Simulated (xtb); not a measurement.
## Run report: C2H3AlOS, frequency calculation

- system: C2H3AlOS
- method: GFN2-xTB (xtb 6.7.1 later snapshot)

The geometry was optimised with GFN2-xTB.

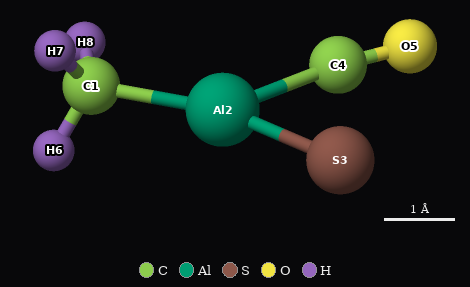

The input geometry (ball-and-stick view, seen at a tilt; atoms are numbered from 1 in the order of the input). Sticks mark near contacts.

Input (start.xyz):
```
8
C2H3AlOS
C     -1.42854600    -0.41236800     0.48481200
Al     0.51174600    -0.34232500     0.08919200
S      2.54585500    -0.89937500     0.01229800
C      1.54832000     1.11759700    -0.88492800
O      2.29038600     1.82555500    -1.40151800
H     -1.90145200    -1.28818600     0.02534600
H     -1.61728700    -0.47848200     1.56271400
H     -1.94902200     0.47757400     0.11208400
```

File .CHRG:
```
0
```

File .UHF:
```
0
```

File xcontrol:
```
$symmetry
   desy=0.01
$end
```

Run on 1 thread of Arm Neoverse V2, 24 GiB of memory available, shared host.

Launch command:
```bash
xtb start.xyz --hess -I xcontrol > xtb.out
```

Output:
```
* xtb version 6.7.1
   ID    Z sym.   atoms
    1    6 C      1, 4
    2   13 Al     2
    3   16 S      3
    4    8 O      5
    5    1 H      6-8

           -------------------------------------------------
          |                Calculation Setup                |
           -------------------------------------------------

          program call               : xtb start.xyz --hess -I xcontrol
          coordinate file            : start.xyz
          omp threads                :                     1

           -------------------------------------------------
          |                 G F N 2 - x T B                 |
           -------------------------------------------------

      * Hamiltonian:
        H0-scaling (s, p, d)           1.850000    2.230000    2.230000
        zeta-weighting                 0.500000
      * Dispersion:
        s8                             2.700000
        a1                             0.520000
        a2                             5.000000
        s9                             5.000000
      * Repulsion:
        kExp                           1.500000    1.000000
        rExp                           1.000000
      * Coulomb:
        alpha                          2.000000
        third order                    shell-resolved
        anisotropic                    true
        a3                             3.000000
        a5                             4.000000
        cn-shift                       1.200000
        cn-exp                         4.000000
        max-rad                        5.000000

          ...................................................
          :                      SETUP                      :
          :.................................................:
          :  # basis functions                  35          :
          :  # atomic orbitals                  33          :
          :  # shells                           15          :
          :  # electrons                        26          :
          :  max. iterations                   250          :
          :  Hamiltonian                  GFN2-xTB          :
          :  restarted?                      false          :
          :  GBSA solvation                  false          :
          :  PC potential                    false          :
          :  electronic temp.          300.0000000     K    :
          :  accuracy                    1.0000000          :
          :  -> integral cutoff          0.2500000E+02      :
          :  -> integral neglect         0.1000000E-07      :
          :  -> SCF convergence          0.1000000E-05 Eh   :
          :  -> wf. convergence          0.1000000E-03 e    :
          :  Broyden damping             0.4000000          :
          :  net charge                          0          :
          :  unpaired electrons                  0          :
          ...................................................

 iter      E             dE          RMSdq      gap      omega  full diag
   1    -14.1885252 -0.141885E+02  0.205E+01    3.25       0.0  T
   2    -14.2587501 -0.702248E-01  0.137E+01    1.64       1.0  T
   3    -14.1814309  0.773192E-01  0.663E+00    2.88       1.0  T
   4    -14.2794920 -0.980610E-01  0.279E+00    1.67       1.0  T
   5    -14.2958129 -0.163210E-01  0.158E+00    1.92       1.0  T
   6    -14.2962617 -0.448802E-03  0.744E-01    1.88       1.0  T
   7    -14.2959992  0.262553E-03  0.699E-01    1.84       1.0  T
   8    -14.2966228 -0.623613E-03  0.220E-01    1.92       1.0  T
   9    -14.2966436 -0.208014E-04  0.816E-02    1.89       1.0  T
  10    -14.2966578 -0.142236E-04  0.343E-02    1.91       1.0  T
  11    -14.2966590 -0.119117E-05  0.132E-02    1.91       2.7  T
  12    -14.2966595 -0.514188E-06  0.506E-03    1.90       7.0  T
  13    -14.2966596 -0.311634E-07  0.498E-03    1.90       7.1  T
  14    -14.2966596 -0.343368E-07  0.418E-04    1.90      84.6  T
  15    -14.2966596  0.136229E-09  0.249E-04    1.90     141.8  T

   *** convergence criteria satisfied after 15 iterations ***

         #    Occupation            Energy/Eh            Energy/eV
      -------------------------------------------------------------
         1        2.0000           -0.7682640             -20.9055
       ...           ...                  ...                  ...
         7        2.0000           -0.5208696             -14.1736
         8        2.0000           -0.4944257             -13.4540
         9        2.0000           -0.4944223             -13.4539
        10        2.0000           -0.4466771             -12.1547
        11        2.0000           -0.3883020             -10.5662
        12        2.0000           -0.3747022             -10.1962
        13        2.0000           -0.3704279             -10.0799 (HOMO)
        14                         -0.3005267              -8.1777 (LUMO)
        15                         -0.2628778              -7.1533
        16                         -0.2427751              -6.6062
        17                         -0.1796039              -4.8873
        18                         -0.1702481              -4.6327
       ...                                ...                  ...
        33                          1.4786753              40.2368
      -------------------------------------------------------------
                  HL-Gap            0.0699012 Eh            1.9021 eV
             Fermi-level           -0.3354773 Eh           -9.1288 eV

 SCC (total)                   0 d,  0 h,  0 min,  0.005 sec
 SCC setup                      ...        0 min,  0.000 sec (  0.967%)
 Dispersion                     ...        0 min,  0.000 sec (  0.480%)
 classical contributions        ...        0 min,  0.000 sec (  0.085%)
 integral evaluation            ...        0 min,  0.001 sec ( 12.547%)
 iterations                     ...        0 min,  0.003 sec ( 64.680%)
 molecular gradient             ...        0 min,  0.001 sec ( 20.164%)
 printout                       ...        0 min,  0.000 sec (  0.876%)

         :::::::::::::::::::::::::::::::::::::::::::::::::::::
         ::                     SUMMARY                     ::
         :::::::::::::::::::::::::::::::::::::::::::::::::::::
         :: total energy             -14.153597264745 Eh    ::
         :: gradient norm              0.000189190334 Eh/a0 ::
         :: HOMO-LUMO gap              1.902107703624 eV    ::
         ::.................................................::
         :: SCC energy               -14.296653800769 Eh    ::
         :: -> isotropic ES            0.038284404293 Eh    ::
         :: -> anisotropic ES          0.001068198370 Eh    ::
         :: -> anisotropic XC         -0.003707606328 Eh    ::
         :: -> dispersion             -0.004221145103 Eh    ::
         :: repulsion energy           0.143056536024 Eh    ::
         :: add. restraining           0.000000000000 Eh    ::
         :: total charge               0.000000000000 e     ::
         :::::::::::::::::::::::::::::::::::::::::::::::::::::

           -------------------------------------------------
          |                Numerical Hessian                |
           -------------------------------------------------
step length          :   0.00500
SCC accuracy         :   0.30000
Hessian scale factor :   1.00000
frozen atoms in %    :   0.00000    0
RMS gradient         :   0.00018
estimated CPU  time      0.00 min

writing file <hessian>, containing the non-mass-weighted Hessian matrix in atomic units (Eₕ/Bohr²).

 projected vibrational frequencies (cm⁻¹)
eigval :       -0.00    -0.00    -0.00     0.00     0.00     0.00
eigval :       47.27   101.66   112.05   170.12   210.10   342.79
eigval :      393.75   497.27   565.23   569.35   771.68  1264.93
eigval :     1411.33  1417.17  1999.54  2920.99  2923.06  2927.51
           -------------------------------------------------
          |                Property Printout                |
           -------------------------------------------------

    * Orbital Energies and Occupations

         #    Occupation            Energy/Eh            Energy/eV
      -------------------------------------------------------------
         1        2.0000           -0.7682664             -20.9056
         2        2.0000           -0.6745245             -18.3547
         3        2.0000           -0.6317055             -17.1896
         4        2.0000           -0.6062856             -16.4979
         5        2.0000           -0.5888515             -16.0235
         6        2.0000           -0.5870803             -15.9753
         7        2.0000           -0.5208721             -14.1737
         8        2.0000           -0.4944261             -13.4540
         9        2.0000           -0.4944227             -13.4539
        10        2.0000           -0.4466785             -12.1547
        11        2.0000           -0.3883017             -10.5662
        12        2.0000           -0.3747023             -10.1962
        13        2.0000           -0.3704273             -10.0798 (HOMO)
        14                         -0.3005292              -8.1778 (LUMO)
        15                         -0.2628792              -7.1533
        16                         -0.2427768              -6.6063
        17                         -0.1796051              -4.8873
        18                         -0.1702493              -4.6327
        19                         -0.0890898              -2.4243
        20                         -0.0645466              -1.7564
        21                         -0.0049060              -0.1335
        22                          0.0201940               0.5495
        23                          0.0410286               1.1164
        24                          0.0518432               1.4107
       ...                                ...                  ...
        33                          1.4786739              40.2368
      -------------------------------------------------------------
                  HL-Gap            0.0698981 Eh            1.9020 eV
             Fermi-level           -0.3354782 Eh           -9.1288 eV

     #   Z          covCN         q      C6AA      α(0)
     1   6          3.609    -0.200    25.058     7.230
     2  13          2.510     0.276    97.581    20.292
     3  16          1.223    -0.337   153.989    20.975
     4   6          2.065     0.124    27.925     8.536
     5   8          0.856    -0.129    16.946     5.519
     6   1          0.924     0.088     1.901     2.156
     7   1          0.924     0.088     1.901     2.156
     8   1          0.924     0.090     1.884     2.146

 Mol. C6AA /au·bohr⁶  :       1630.744741
 Mol. C8AA /au·bohr⁸  :      72157.174829
 Mol. α(0) /au        :         69.011261

Wiberg/Mayer (AO) data.
largest (>0.10) Wiberg bond orders for each atom

 ---------------------------------------------------------------------------
     #   Z sym  total        # sym  WBO       # sym  WBO       # sym  WBO
 ---------------------------------------------------------------------------
     1   6      3.955 --     2      1.087     8      0.907     6      0.906
                             7      0.906     3      0.116
     2  13      3.656 --     3      1.576     1      1.087     4      0.710
     3  16      2.377 --     2      1.576     4      0.466     5      0.204
                             1      0.116
     4   6      3.480 --     5      2.273     2      0.710     3      0.466
     5   8      2.522 --     4      2.273     3      0.204
     6   1      0.992 --     1      0.906
     7   1      0.992 --     1      0.906
     8   1      0.992 --     1      0.907
 ---------------------------------------------------------------------------

Topologies differ in total number of bonds
Writing topology from bond orders to xtbtopo.mol

molecular dipole:
                 x           y           z       tot (Debye)
Molecule has no symmetry elements
It seems to be the C1 point group
 q only:       -1.921       0.154       0.272
   full:       -2.287       0.303       0.259       5.900
molecular quadrupole (traceless):
                xx          xy          yy          xz          yz          zz
 q only:       -6.553       2.571       2.267       0.742       0.956       4.286
  q+dip:       -6.105       4.812       1.745      -0.605       0.637       4.360
   full:      -11.235       4.582       3.513       1.301       2.160       7.722

           -------------------------------------------------
          |               Frequency Printout                |
           -------------------------------------------------
 projected vibrational frequencies (cm⁻¹)
eigval :       -0.00    -0.00    -0.00     0.00     0.00     0.00
eigval :       47.27   101.66   112.05   170.12   210.10   342.79
eigval :      393.75   497.27   565.23   569.35   771.68  1264.93
eigval :     1411.33  1417.17  1999.54  2920.99  2923.06  2927.51
 reduced masses (amu)
    1:      9.79    2:      6.91    3:      7.59    4:     21.16    5:      6.23    6:     13.21
    7:      1.03    8:      4.60    9:      7.43   10:      8.18   11:      5.74   12:     12.97
   13:      7.91   14:      5.42   15:      1.29   16:      1.42   17:     11.29   18:      1.21
   19:      1.06   20:      1.06   21:     13.38   22:      1.09   23:      1.08   24:      1.04
 IR intensities (km·mol⁻¹)
    1:      2.15    2:      1.50    3:      1.42    4:      2.34    5:      3.45    6:      1.45
    7:      0.02    8:      7.72    9:      2.11   10:     34.37   11:      1.74   12:     18.45
   13:      5.14   14:      6.16   15:     48.01   16:     60.10   17:    132.37   18:      0.32
   19:      5.81   20:      6.57   21:    955.60   22:      3.18   23:      6.57   24:      2.64
 Raman intensities (Ä⁴*amu⁻¹)
    1:      0.00    2:      0.00    3:      0.00    4:      0.00    5:      0.00    6:      0.00
    7:      0.00    8:      0.00    9:      0.00   10:      0.00   11:      0.00   12:      0.00
   13:      0.00   14:      0.00   15:      0.00   16:      0.00   17:      0.00   18:      0.00
   19:      0.00   20:      0.00   21:      0.00   22:      0.00   23:      0.00   24:      0.00
 output can be read by thermo (or use thermo option).
 writing <g98.out> molden fake output.
 recommended (thermochemical) frequency scaling factor: 1.0
           -------------------------------------------------
          |             Thermodynamic Functions             |
           -------------------------------------------------

c1  symmetry found (for desy threshold:  0.10E-01) used in thermo

          ...................................................
          :                      SETUP                      :
          :.................................................:
          :  # frequencies                          18      :
          :  # imaginary freq.                       0      :
          :  linear?                             false      :
          :  only rotor calc.                    false      :
          :  symmetry                               c1      :
          :  rotational number                       1      :
          :  scaling factor                  1.0000000      :
          :  rotor cutoff                   50.0000000 cm⁻¹ :
          :  imag. cutoff                  -20.0000000 cm⁻¹ :
          :.................................................:

    mode    ω/cm⁻¹     T·S(HO)/kcal·mol⁻¹    T·S(FR)/kcal·mol⁻¹   T·S(vib)
   ------------------------------------------------------------------------
       1     47.27    -1.46936 ( 44.42%)    -1.07270 ( 55.58%)    -1.24889
       2    101.66    -1.02034 ( 94.47%)    -0.84612 (  5.53%)    -1.01071
       3    112.05    -0.96396 ( 96.19%)    -0.81732 (  3.81%)    -0.95836
       4    170.12    -0.72574 ( 99.26%)    -0.69368 (  0.74%)    -0.72550
       5    210.10    -0.60907 ( 99.68%)    -0.63118 (  0.32%)    -0.60914
   ------------------------------------------------------------------------

   temp. (K)  partition function   enthalpy   heat capacity  entropy
                                   cal/mol     cal/K/mol   cal/K/mol   J/K/mol
 298.15  VIB   160.                 3025.363     16.537     19.437
         ROT  0.232E+06              888.727      2.981     27.534
         INT  0.371E+08             3914.090     19.518     46.971
         TR   0.316E+26             1481.212      4.968     39.780
         TOT                        5395.3023    24.4860    86.7507   362.9650

       T/K    H(0)-H(T)+PV         H(T)/Eh          T*S/Eh         G(T)/Eh
   ------------------------------------------------------------------------
    298.15    0.859796E-02    0.510762E-01    0.412181E-01    0.985812E-02
   ------------------------------------------------------------------------

         :::::::::::::::::::::::::::::::::::::::::::::::::::::
         ::                  THERMODYNAMIC                  ::
         :::::::::::::::::::::::::::::::::::::::::::::::::::::
         :: total free energy         -14.143739142453 Eh   ::
         ::.................................................::
         :: total energy              -14.153597265048 Eh   ::
         :: zero point energy           0.042478230989 Eh   ::
         :: G(RRHO) w/o ZPVE           -0.032620108394 Eh   ::
         :: G(RRHO) contrib.            0.009858122595 Eh   ::
         :::::::::::::::::::::::::::::::::::::::::::::::::::::

           -------------------------------------------------
          | TOTAL ENERGY              -14.153597265048 Eh   |
          | TOTAL ENTHALPY            -14.102521072507 Eh   |
          | TOTAL FREE ENERGY         -14.143739142453 Eh   |
          | GRADIENT NORM               0.000183088246 Eh/α |
          | HOMO-LUMO GAP               1.902023976519 eV   |
           -------------------------------------------------

------------------------------------------------------------------------
------------------------------------------------------------------------
 total:
 *  cpu-time:     0 d,  0 h,  0 min,  0.157 sec
 * ratio c/w:     1.000 speedup
 SCF:
 *  cpu-time:     0 d,  0 h,  0 min,  0.005 sec
 * ratio c/w:     1.000 speedup
 analytical hessian:
 *  cpu-time:     0 d,  0 h,  0 min,  0.145 sec
 * ratio c/w:     1.000 speedup
```

File vibspectrum:
```
$vibrational spectrum
#  mode     symmetry     wave number   IR intensity    selection rules
#                         cm**(-1)      (km*mol⁻¹)        IR
     1                      -0.00         0.00000          -
     2                      -0.00         0.00000          -
     3                      -0.00         0.00000          -
     4                       0.00         0.00000          -
     5                       0.00         0.00000          -
     6                       0.00         0.00000          -
     7        a             47.27         0.01761         YES
     8        a            101.66         7.72346         YES
     9        a            112.05         2.10937         YES
    10        a            170.12        34.37290         YES
    11        a            210.10         1.73981         YES
    12        a            342.79        18.45345         YES
    13        a            393.75         5.14303         YES
    14        a            497.27         6.16492         YES
    15        a            565.23        48.01043         YES
    16        a            569.35        60.09664         YES
    17        a            771.68       132.37157         YES
    18        a           1264.93         0.31633         YES
    19        a           1411.33         5.80888         YES
    20        a           1417.17         6.57443         YES
    21        a           1999.54       955.60079         YES
    22        a           2920.99         3.17528         YES
    23        a           2923.06         6.56567         YES
    24        a           2927.51         2.63660         YES
$end
```

Standard error:
```
normal termination of xtb
```

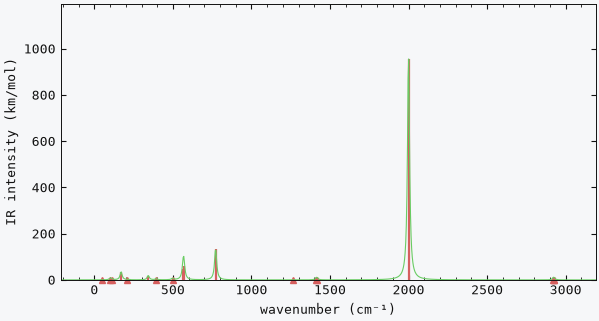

Harmonic infrared spectrum, unscaled: sticks (degenerate modes added up, dark ones marked on the axis) with a Lorentzian envelope of 16 cm⁻¹ full width, scaled to the tallest stick. 18 modes from 47 to 2928 cm⁻¹, none imaginary. The strongest line is at 2000 cm⁻¹ (956 km/mol).

Summary:

| quantity | value |
| --- | --- |
| outcome | converged |
| electrons treated | 26 |
| total energy | −14.153597 hartree |
| dispersion energy | −0.004221 hartree |
| basis functions | 35 |
| HOMO | −10.08 eV |
| LUMO | −8.18 eV |
| zero-point energy | 0.042478 hartree |
| dipole moment | 5.90 D |
| wavenumbers, lowest and highest | 47 and 2928 cm⁻¹ |
| peak memory | 0.073 GiB |

Notes:

Settings chosen away from the usual ones: method = gfn2-xtb; task = frequencies; x = {"symmetry_threshold": 0.01}; geo = {"prev": "A"}.
